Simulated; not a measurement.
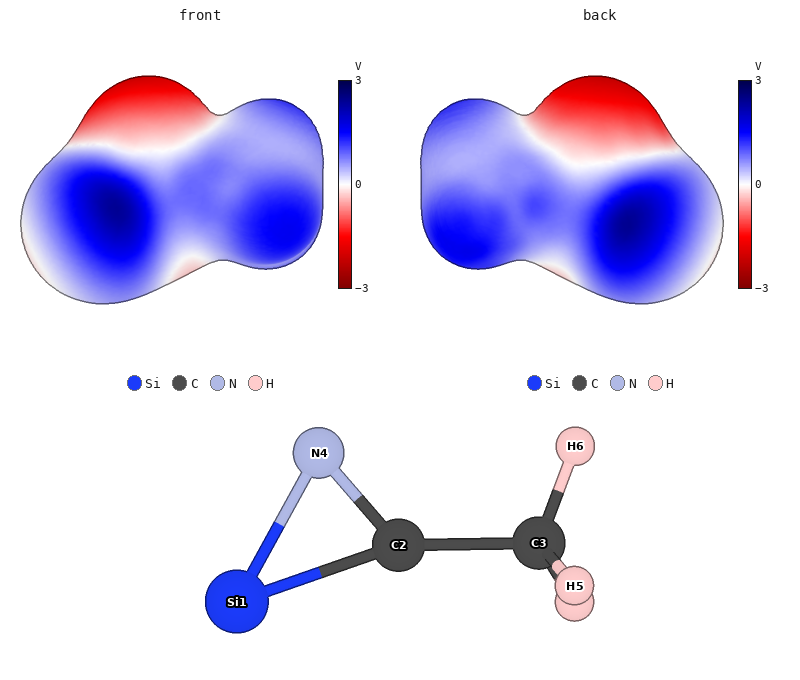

*C$_{2}$H$_{3}$NSi. The electrostatic potential painted on the density surface at 0.004 e/bohr³, seen from the front and from behind; red is negative and blue positive. The bare structure is drawn below in the same view.*

Geometry: PBE0-D4/def2-TZVP.

Theory: RKS PBE0-D4/def2-TZVPP.

```yaml
atoms:
  - { symbol: Si, position_ang: [-1.9991, -0.7322, -1.2824] }
  - { symbol: C, position_ang: [-0.6214, -0.2061, -0.2454] }
  - { symbol: C, position_ang: [0.7243, 0.2264, 0.1837] }
  - { symbol: N, position_ang: [-1.6865, -0.4043, 0.4511] }
  - { symbol: H, position_ang: [1.4607, -0.5288, -0.1030] }
  - { symbol: H, position_ang: [0.7652, 0.3918, 1.2631] }
  - { symbol: H, position_ang: [1.0001, 1.1440, -0.3423] }
```

> Describe the electrostatic potential map.

The most negative region (about −2.0 V) lies over N4, the most positive (about +2.3 V) over Si1. N4 is a likely acceptor of a hydrogen bond.

The PBE0-D4/def2-TZVPP run behind this (7 atoms in its input) took 2.9 s of wall time on 2 threads of Arm Neoverse V1. The command was `dft run in.yaml --threads 2 --pin off --events-out ev --progress --plain --max-ram 4352MiB`. The host was shared, so the time is rough. The program was a development build.
